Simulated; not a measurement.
# HCl: a trial structure relaxed, part 2 of 3

Where does HCl go from the start given, CoSn type (P6/mmm, No. 191)?

DFT PBE, scalar-relativistic, plane waves, PAW. Earlier steps stand in the parts before.

**4. Coarse relaxation (candidate A)**

The input, input.yaml:

```yaml
crystal:
  lattice:
    - [5.4300359047, 0.0, 0.0]
    - [-2.7150179523, 4.7025490369, 0.0]
    - [0.0, 0.0, 2.8014783443]
  atoms:
    - { symbol: H, position: [0.5, 0.0, 0.0] }
    - { symbol: H, position: [0.5, 0.5, 0.0] }
    - { symbol: H, position: [0.0, 0.5, 0.0] }
    - { symbol: Cl, position: [0.0, 0.0, 0.0] }
    - { symbol: Cl, position: [0.3333333333, 0.6666666667, 0.5] }
    - { symbol: Cl, position: [0.6666666667, 0.3333333333, 0.5] }
basis:
  ecutwfc: 420
kpoints:
  mp_grid: { grid: [6, 6, 6] }
hamiltonian:
  xc: pbe
scf:
  occupations: { method: gaussian, width: 0.1 }
  lower_state_search: "off"
output:
  forces: true
  stress: true
  eigenvalues: true
relax:
  adjacent_minimum: "off"
  f_tol: 0.04
  max_steps: 70
  cell: { stress_tol: 0.4 }
```

Started as:

```console
dft run input.yaml --threads 1 --pin off --max-ram 2560MiB --backend cpu --events-out ev --progress --plain --runs-dir out
```

What it wrote:

```text
Warning: RAYON_NUM_THREADS=1 ignored (pool sized by the plan → 1); use --threads N
Engine: dft, aarch64-unknown-linux-gnu
Pseudopotentials: kind: paw
Pseudopotential: H, paw, valence charge 1, recommended cutoff 420 eV (normal), H.paw
Pseudopotential: Cl, paw, valence charge 7, recommended cutoff 420 eV (normal), Cl.paw
Functional definition: PBE
  parameter kappa = 0.804
  parameter beta = 0.06672455060314922
  exchange = pbe_x(kappa = kappa, mu = beta*pi^2/3)
  correlation = pbe_c(beta = beta)
Crystal: 6 atoms, lattice volume = 71.536 Å³
Basis set: ecut = 420 eV, 1395 PW (Γ), exchange–correlation on 80×80×40 points (8 copies of the dense FFT grid, shifted against one another)
Bands: 18, of which v1, the nominal top of the filled ones, is band 12 counted from 1 (11 counted from 0)
Symmetry: 24 space group operations
Space group: P6/mmm (ITA 191), of the structure as read, at distance tolerance 4.2e-5 Å
k-points: 28 of 216
Non-local potential: H, projectors of the file, l = 0: 2, l = 1: 1
Non-local potential: Cl, projectors of the file, l = 0: 2, l = 1: 2, l = 2: 2
PAW form: soft (Blöchl's): semilocal exchange-correlation on the pseudo side does not see the compensation charge
PAW one-centre angular grid: H, 110 points (default); XC on 64 Gauss nodes
PAW one-centre angular grid: Cl, 110 points (default); XC on 64 Gauss nodes
Initial density: superposition of atomic densities (neutral atoms: chi_scale 0, normalization atom), corrected by the library's trained network
Initial wavefunctions: pseudopotential atomic-orbital guess
Functional: x = pbe(κ = 0.804, μ = 0.2195149727645171), c = pbe(β = 0.06672455060314922)
SCF iter   1: F=—  HF=-3281.683296 eV  |F-HF|=—  |Δ(HF+E_count)|=         —  Δρ=9.57e-3  dr2=6.53e-2  ethr=1.77e-3  ⟨swp⟩=6.0  Hψ=2665  notcnv=0
preconditioner: auto → none  [insulator: Δε(μ)=0.156 eV  Ē_g=11.829 eV  σ=0.100 eV  W_gap=0.67  n_scr=8 (ndim 8)  ℏωp=21.5 eV  f_vac=0.000  D(μ)=1.08/eV (n_scr^D=6)  ε∞_Penn≈4.3]
SCF iter   2: F=—  HF=-3281.670322 eV  |F-HF|=—  |Δ(HF+E_count)|=   1.30e-2  Δρ=4.05e-3  dr2=9.73e-3  ethr=2.72e-4  ⟨swp⟩=1.0  Hψ=728  notcnv=0
SCF iter   3: F=—  HF=-3281.669292 eV  |F-HF|=—  |Δ(HF+E_count)|=   1.03e-3  Δρ=7.61e-4  dr2=3.10e-4  ethr=4.05e-5  ⟨swp⟩=2.0  Hψ=791  notcnv=0
SCF iter   4: F=—  HF=-3281.669335 eV  |F-HF|=—  |Δ(HF+E_count)|=   4.30e-5  Δρ=1.41e-4  dr2=9.14e-6  ethr=1.29e-6  ⟨swp⟩=2.0  Hψ=708  notcnv=0
SCF iter   5: F=—  HF=-3281.669300 eV  |F-HF|=—  |Δ(HF+E_count)|=   3.49e-5  Δρ=2.48e-5  dr2=2.83e-7  ethr=3.81e-8  ⟨swp⟩=2.4  Hψ=747  notcnv=0
SCF iter   6: F=-3281.669301 eV  HF=-3281.669301 eV  |F-HF|=7.65e-9  |Δ(HF+E_count)|=   3.41e-7  Δρ=4.73e-6  dr2=1.28e-8  ethr=4.17e-10  ⟨swp⟩=7.5  Hψ=2399  notcnv=0
SCF 1 converged in 6 iterations: F = -3281.669301 eV  dr2 = 1.28e-8
relax step   1: F+E_penalty+E_count = -3281.66930056 eV  Δ(F+E_penalty+E_count) = +0.000e0 eV  max|allowed force component| = 1.002e-16 eV/Å  Δτ_max = 0.0000 Å  P = +1.451 GPa  Ω = 71.536 Å³  (6 SCF iters, dr2 threshold 1.00e-7 eV, accepted)
Crystal: 6 atoms, lattice volume = 72.249 Å³
Basis set: ecut = 420 eV, 1431 PW (Γ), exchange–correlation on 80×80×40 points (8 copies of the dense FFT grid, shifted against one another)
Initial density: handed on by an earlier stage of this run
Initial wavefunctions: those handed on with the density
iter 1 solved again at ethr=3.71e-5 eV; its pass at ethr=3.10e-3 eV (dr2=8.90e-3 eV) is discarded
SCF iter   1: F=—  HF=-3281.678505 eV  |F-HF|=—  |Δ(HF+E_count)|=         —  Δρ=4.27e-3  dr2=9.30e-3  ethr=3.71e-5  ⟨swp⟩=2.0  Hψ=3330  notcnv=0
preconditioner: auto → none  [insulator: Δε(μ)=0.237 eV  Ē_g=11.714 eV  σ=0.100 eV  W_gap=0.57  n_scr=8 (ndim 8)  ℏωp=21.4 eV  f_vac=0.000  D(μ)=0.70/eV (n_scr^D=0)  ε∞_Penn≈4.3]
SCF iter   2: F=—  HF=-3281.676508 eV  |F-HF|=—  |Δ(HF+E_count)|=   2.00e-3  Δρ=1.69e-3  dr2=1.37e-3  ethr=3.71e-5  ⟨swp⟩=1.8  Hψ=717  notcnv=0
SCF iter   3: F=—  HF=-3281.676368 eV  |F-HF|=—  |Δ(HF+E_count)|=   1.40e-4  Δρ=2.68e-4  dr2=3.44e-5  ethr=5.70e-6  ⟨swp⟩=2.2  Hψ=821  notcnv=0
SCF iter   4: F=—  HF=-3281.676368 eV  |F-HF|=—  |Δ(HF+E_count)|=   6.43e-7  Δρ=3.85e-5  dr2=7.48e-7  ethr=1.44e-7  ⟨swp⟩=2.1  Hψ=730  notcnv=0
iter 5 did not close the SCF: its close was put off for the readings that it lacked (scf_convergence_deferred on its scf_iter line)
SCF iter   5: F=-3281.676368 eV  HF=-3281.676368 eV  |F-HF|=1.27e-8  |Δ(HF+E_count)|=   1.90e-7  Δρ=6.65e-6  dr2=1.45e-8  ethr=3.12e-9  ⟨swp⟩=2.1  Hψ=788  notcnv=0
SCF iter   6: F=-3281.676368 eV  HF=-3281.676368 eV  |F-HF|=1.94e-10  |Δ(HF+E_count)|=   1.51e-8  Δρ=9.31e-7  dr2=3.71e-10  ethr=6.03e-11  ⟨swp⟩=1.2  Hψ=1469  notcnv=0
the search or the solves at the SCF's close seem to have found levels that the self-consistency loop had missed (the run counts 1). By its estimate they hold under 1e-12 electrons; where the run keeps them, the occupations were computed again with them
SCF 2 converged in 6 iterations: F = -3281.676368 eV  dr2 = 3.71e-10
relax step   2: F+E_penalty+E_count = -3281.67636797 eV  Δ(F+E_penalty+E_count) = -7.067e-3 eV  max|allowed force component| = 7.247e-17 eV/Å  Δτ_max = 0.0000 Å  P = -0.052 GPa  Ω = 72.249 Å³  energy of the carried Pulay correction = -2.996e-4 eV  (6 SCF iters, dr2 threshold 6.00e-7 eV, accepted)
Crystal: 6 atoms, lattice volume = 72.749 Å³
Basis set: ecut = 420 eV, 1419 PW (Γ), exchange–correlation on 80×80×40 points (8 copies of the dense FFT grid, shifted against one another)
iter 1 solved again at ethr=8.28e-6 eV; its pass at ethr=3.10e-3 eV (dr2=1.99e-3 eV) is discarded
SCF iter   1: F=—  HF=-3281.700169 eV  |F-HF|=—  |Δ(HF+E_count)|=         —  Δρ=1.92e-3  dr2=1.82e-3  ethr=8.28e-6  ⟨swp⟩=2.1  Hψ=3205  notcnv=0
preconditioner: auto → none  [insulator: Δε(μ)=0.197 eV  Ē_g=11.694 eV  σ=0.100 eV  W_gap=0.81  n_scr=8 (ndim 8)  ℏωp=21.3 eV  f_vac=0.000  D(μ)=1.01/eV (n_scr^D=6)  ε∞_Penn≈4.3]
SCF iter   2: F=—  HF=-3281.699777 eV  |F-HF|=—  |Δ(HF+E_count)|=   3.92e-4  Δρ=7.65e-4  dr2=2.71e-4  ethr=7.59e-6  ⟨swp⟩=1.3  Hψ=591  notcnv=0
SCF iter   3: F=—  HF=-3281.699715 eV  |F-HF|=—  |Δ(HF+E_count)|=   6.24e-5  Δρ=1.12e-4  dr2=6.20e-6  ethr=1.13e-6  ⟨swp⟩=2.0  Hψ=761  notcnv=0
iter 4 did not close the SCF: its close was put off for the readings that it lacked (scf_convergence_deferred on its scf_iter line)
SCF iter   4: F=-3281.699716 eV  HF=-3281.699716 eV  |F-HF|=2.75e-8  |Δ(HF+E_count)|=   1.13e-6  Δρ=1.79e-5  dr2=1.85e-7  ethr=2.58e-8  ⟨swp⟩=2.2  Hψ=756  notcnv=0
iter 5 did not close the SCF: its close was put off for the readings that it lacked (scf_convergence_deferred on its scf_iter line)
SCF iter   5: F=-3281.699716 eV  HF=-3281.699716 eV  |F-HF|=2.49e-9  |Δ(HF+E_count)|=   3.46e-8  Δρ=3.35e-6  dr2=3.88e-9  ethr=7.69e-10  ⟨swp⟩=2.6  Hψ=813  notcnv=0
SCF iter   6: F=-3281.699716 eV  HF=-3281.699716 eV  |F-HF|=1.16e-10  |Δ(HF+E_count)|=   3.72e-9  Δρ=6.76e-7  dr2=1.76e-10  ethr=1.62e-11  ⟨swp⟩=1.0  Hψ=1379  notcnv=0
SCF 3 converged in 6 iterations: F = -3281.699716 eV  dr2 = 1.76e-10
relax step   3: F+E_penalty+E_count = -3281.69971597 eV  Δ(F+E_penalty+E_count) = -2.335e-2 eV  max|allowed force component| = 3.547e-17 eV/Å  Δτ_max = 0.0000 Å  P = -0.099 GPa  Ω = 72.749 Å³  energy of the carried Pulay correction = -4.547e-4 eV  (6 SCF iters, dr2 threshold 6.00e-7 eV, accepted)
Crystal: 6 atoms, lattice volume = 72.665 Å³
iter 1 solved again at ethr=7.65e-8 eV; its pass at ethr=3.10e-3 eV (dr2=1.84e-5 eV) is discarded
SCF iter   1: F=—  HF=-3281.699964 eV  |F-HF|=—  |Δ(HF+E_count)|=         —  Δρ=1.87e-4  dr2=1.66e-5  ethr=7.65e-8  ⟨swp⟩=3.3  Hψ=3074  notcnv=0
preconditioner: auto → none  [insulator: Δε(μ)=0.193 eV  Ē_g=11.701 eV  σ=0.100 eV  W_gap=0.81  n_scr=8 (ndim 8)  ℏωp=21.3 eV  f_vac=0.000  D(μ)=1.02/eV (n_scr^D=6)  ε∞_Penn≈4.3]
SCF iter   2: F=—  HF=-3281.699931 eV  |F-HF|=—  |Δ(HF+E_count)|=   3.31e-5  Δρ=7.37e-5  dr2=2.38e-6  ethr=6.91e-8  ⟨swp⟩=2.1  Hψ=802  notcnv=0
iter 3 did not close the SCF: its close was put off for the readings that it lacked (scf_convergence_deferred on its scf_iter line)
SCF iter   3: F=-3281.699931 eV  HF=-3281.699931 eV  |F-HF|=6.78e-10  |Δ(HF+E_count)|=   1.71e-7  Δρ=1.15e-5  dr2=6.37e-8  ethr=9.92e-9  ⟨swp⟩=2.3  Hψ=842  notcnv=0
iter 4 did not close the SCF: its close was put off for the readings that it lacked (scf_convergence_deferred on its scf_iter line)
SCF iter   4: F=-3281.699931 eV  HF=-3281.699931 eV  |F-HF|=1.18e-10  |Δ(HF+E_count)|=   1.24e-8  Δρ=1.31e-6  dr2=9.58e-10  ethr=2.65e-10  ⟨swp⟩=2.2  Hψ=741  notcnv=0
iter 5 did not close the SCF: its close was put off for the readings that it lacked (scf_convergence_deferred on its scf_iter line)
SCF iter   5: F=-3281.699931 eV  HF=-3281.699931 eV  |F-HF|=1.64e-11  |Δ(HF+E_count)|=  1.89e-10  Δρ=2.52e-7  dr2=2.20e-11  ethr=3.99e-12  ⟨swp⟩=2.5  Hψ=860  notcnv=0
SCF iter   6: F=-3281.699931 eV  HF=-3281.699931 eV  |F-HF|=4.55e-13  |Δ(HF+E_count)|=  2.09e-11  Δρ=4.42e-8  dr2=9.80e-13  ethr=1.00e-12  ⟨swp⟩=1.0  Hψ=1120  notcnv=0
SCF 4 converged in 6 iterations: F = -3281.699931 eV  dr2 = 9.80e-13
relax step   4: F+E_penalty+E_count = -3281.69993068 eV  Δ(F+E_penalty+E_count) = -2.147e-4 eV  max|allowed force component| = 2.020e-16 eV/Å  Δτ_max = 0.0000 Å  P = +0.003 GPa  Ω = 72.665 Å³  energy of the carried Pulay correction = -4.229e-4 eV  (6 SCF iters, dr2 threshold 4.05e-7 eV, accepted)
Initial wavefunctions: pseudopotential atomic-orbital guess (no wavefunctions were taken with the density)
iter 1 solved again at ethr=1.86e-6 eV; its pass at ethr=3.10e-3 eV (dr2=4.46e-4 eV) is discarded
SCF iter   1: F=—  HF=-3281.700381 eV  |F-HF|=—  |Δ(HF+E_count)|=         —  Δρ=8.22e-5  dr2=2.23e-7  ethr=1.86e-6  ⟨swp⟩=2.2  Hψ=3573  notcnv=0
eigensolver tolerance schedule: the retry pair's looser diagonalisation over-reported the residual by 1994.18 of it (diagonalisation noise at an unbounded share of the residual, at the tolerance the schedule requests for it); recorded, not acted on — ethr = c·dr2/N_el stays at c = 1.0e-1
SCF iter   2: F=—  HF=-3281.700393 eV  |F-HF|=—  |Δ(HF+E_count)|=   1.15e-5  Δρ=4.15e-5  dr2=6.01e-8  ethr=9.31e-10  ⟨swp⟩=2.8  Hψ=960  notcnv=0
iter 3 did not close the SCF: its close was put off for the readings that it lacked (scf_convergence_deferred on its scf_iter line)
SCF iter   3: F=-3281.700404 eV  HF=-3281.700404 eV  |F-HF|=3.22e-8  |Δ(HF+E_count)|=   1.09e-5  Δρ=3.50e-6  dr2=3.60e-9  ethr=2.50e-10  ⟨swp⟩=2.0  Hψ=797  notcnv=0
iter 4 did not close the SCF: its close was put off for the readings that it lacked (scf_convergence_deferred on its scf_iter line)
SCF iter   4: F=-3281.700404 eV  HF=-3281.700404 eV  |F-HF|=8.96e-11  |Δ(HF+E_count)|=   3.30e-8  Δρ=9.20e-7  dr2=3.88e-10  ethr=1.50e-11  ⟨swp⟩=2.2  Hψ=776  notcnv=0
iter 5 did not close the SCF: its close was put off for the readings that it lacked (scf_convergence_deferred on its scf_iter line)
SCF iter   5: F=-3281.700404 eV  HF=-3281.700404 eV  |F-HF|=1.73e-11  |Δ(HF+E_count)|=  2.09e-11  Δρ=1.32e-7  dr2=4.24e-12  ethr=1.62e-12  ⟨swp⟩=2.4  Hψ=737  notcnv=0
SCF iter   6: F=-3281.700404 eV  HF=-3281.700404 eV  |F-HF|=9.09e-13  |Δ(HF+E_count)|=  1.73e-11  Δρ=1.68e-8  dr2=1.29e-13  ethr=1.00e-12  ⟨swp⟩=1.3  Hψ=1143  notcnv=0
SCF 5 converged in 6 iterations: F = -3281.700404 eV  dr2 = 1.29e-13
relax step   5: F+E_penalty+E_count = -3281.70040367 eV  Δ(F+E_penalty+E_count) = -4.730e-4 eV  max|allowed force component| = 2.220e-16 eV/Å  Δτ_max = 0.0000 Å  P = +0.007 GPa  Ω = 72.665 Å³  stress off target by 4.23e-2 GPa  SCF on the basis re-selected at this cell (its energy is not comparable with the rows above)  (6 SCF iters)
basis re-selected at this cell: Δ(F+E_penalty+E_count) = -4.730e-4 eV, ΔP = +0.005 GPa vs the last step (what re-selecting the basis moved, of the pressure what is left beyond the Pulay correction that the steps carried, after the strain that the cell walked since its last selection, with what the two solves' SCF thresholds leave and, on support functions, any second-order correction that the steps lacked; it is no measure of the basis error at this ecutwfc). This SCF's stress stands 4.23e-2 GPa from its target on what of the cell is left free (relax.cell.stress_tol is 4.00e-1 GPa) and its largest allowed force component is 2.22e-16 eV/Å (relax.f_tol is 4.00e-2 eV/Å): within both
SCF converged after 6 iterations
Free energy (F): -3281.700404 eV
Harris-Foulkes:  -3281.700404 eV  (|F-HF|=9.09e-13)
Internal energy: -3281.695294 eV  (E = F + TS)
E sigma→0 (E₀):  -3281.697849 eV
Entropy (-TS):   -0.005110 eV (-0.852 meV/atom)
Fermi energy:    3.855123 eV
--- Per-component energies (eV) ---
  E_band       = -47.003825
  E_kinetic    = 511.169688
  E_local      = -584.824585  (includes V_loc(G=0)·N_el)
  E_nonlocal   = 88.987670
  E_hartree    = 160.993343
  E_xc         = -342.741805
  E_vxc        = -393.991386  (∫ρ·V_xc dr)
  E_paw        = -1977.570721  (= ΣΔE_a)
  E_vpaw       = 9.669788  (= ΣTr[D̂ρ^β])
  E_aug_tail   = -0.001691  (compensation charges beyond the density's cutoff)
  E_ewald      = -1137.707193
  E_smearing   = -0.005110  (= −TS)
  E_closure    = -0.000000  (closes the sum)
  Σ components = -3281.700404   (vs F -3281.700404, Δ=0.00e0)
--- Forces (eV/Å), atoms counted from 1 ---
  atom   1  H      0.00000000    -0.00000000     0.00000000
  atom   2  H     -0.00000000     0.00000000     0.00000000
  atom   3  H      0.00000000     0.00000000     0.00000000
  atom   4  Cl     0.00000000     0.00000000     0.00000000
  atom   5  Cl     0.00000000     0.00000000     0.00000000
  atom   6  Cl     0.00000000    -0.00000000    -0.00000000
  max |Σ_I F_I| component: 9.25e-18 eV/Å
--- Stress (GPa, compression-positive) ---
       -0.010047      -0.000000       0.000000
       -0.000000      -0.010047      -0.000000
        0.000000      -0.000000       0.042331
  P = ⅓ Tr σ = 0.0074 GPa (0.074 kbar)
--- Band table (eV; the first three rows and the last of 28) ---
  k-point 0: bands = ["-12.5680", "-11.1276", "-9.8010", "-2.4682", "-2.4682", "0.3013", "0.3013", "2.9513", "3.1952", "3.1952", "3.6361", "4.1077", "5.1413", "7.8063", "7.8063", "12.5612", "14.0145", "14.7564"]
  k-point 1: bands = ["-12.2515", "-10.8860", "-9.5952", "-2.0496", "-2.0496", "0.2117", "0.6173", "0.6173", "2.1941", "3.2458", "3.2458", "3.6997", "6.2307", "6.6854", "6.6854", "13.8363", "14.6027", "14.6027"]
  k-point 2: bands = ["-11.4582", "-10.3264", "-9.1654", "-2.5629", "-0.8487", "-0.8487", "-0.0407", "1.4631", "1.4631", "1.5406", "3.1758", "3.1758", "4.2242", "4.2242", "7.8761", "13.6881", "13.6881", "14.5057"]
  k-point 27: bands = ["-10.4773", "-10.4773", "-8.9149", "-2.9748", "-2.9748", "-0.5243", "1.3411", "1.3885", "1.3885", "2.4521", "2.8247", "2.8247", "2.8435", "6.1303", "6.1303", "13.7308", "13.7308", "14.1248"]
--- Relaxed structure (4 steps of the walk, 4 accepted, 1 SCFs on fresh bases) ---
  F+E_penalty+E_count = -3281.70040367 eV   max|allowed force component| = 2.220e-16 eV/Å   (the final SCF, on the basis selected at the relaxed cell)
  cell:  # Å, volume = 72.6649 Å³
    - [5.407049485807574, -2.8745324545927914e-11, 1.0793202497062496e-29]
    - [-2.703524742878893, 4.682642214243319, -1.7581550289253547e-18]
    - [2.166217551359774e-34, -1.0473964653586406e-18, 2.869942209696273]
  atoms:
    - { symbol: H, position: [0.5, -4.0389678347315804e-28, -2.983807065699954e-38] }
    - { symbol: H, position: [0.5, 0.5000000000000001, 4.81482486096809e-35] }
    - { symbol: H, position: [-3.4256591760464555e-38, 0.5000000000000001, -4.81482486096809e-35] }
    - { symbol: Cl, position: [8.949941062552488e-34, 3.466956289450793e-34, -2.9838070874931624e-38] }
    - { symbol: Cl, position: [0.3333333333333334, 0.6666666666666669, 0.5000000000000001] }
    - { symbol: Cl, position: [0.6666666666666667, 0.33333333333333337, 0.5000000000000001] }
```

It took 19 s on 1 thread of Arm Neoverse N1, shared host; peak memory 0.33 GiB.

The steps of the relaxation:

```
step  E - E(step 1) (eV/cell)  largest force component (eV/Å)  pressure (GPa)  volume (Å³)
   1                   0.0000                          0.0000            1.45        71.54
   2                  -0.0071                          0.0000           -0.05        72.25
   3                  -0.0304                          0.0000           -0.10        72.75
   4                  -0.0306                          0.0000            0.00        72.66
   5                  -0.0311                          0.0000            0.01        72.66
```

Step 1 is the start. Step 5 repeats the geometry before it on a plane-wave basis chosen anew for that cell, so its energy need not be comparable with the rows above.

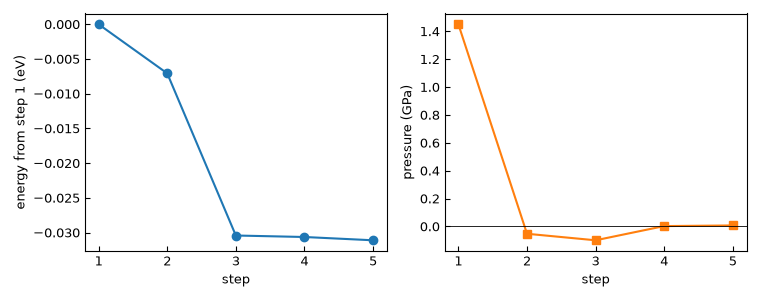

Energy and pressure along the relaxation.

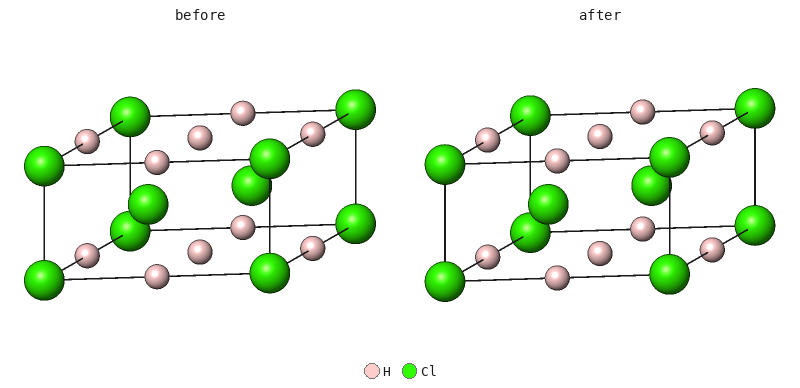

The structure before (left) and after (right) the relaxation, drawn at the same scale. The change is too small to see at this scale.

|  | before | after | change |
| --- | --- | --- | --- |
| a (Å) | 5.430 | 5.407 | -0.4 % |
| b (Å) | 5.430 | 5.407 | -0.4 % |
| c (Å) | 2.801 | 2.870 | +2.4 % |
| volume (Å³/atom) | 11.92 | 12.11 | +1.6 % |
| shortest distance (Å) | 2.102 | 2.120 | +0.9 % |
| space group (0.01 Å) | P6/mmm | P6/mmm | same |

Forces and stress were held to the start's 24 operations: a distortion of lower symmetry was not tested.

[end of part 2 of 3]
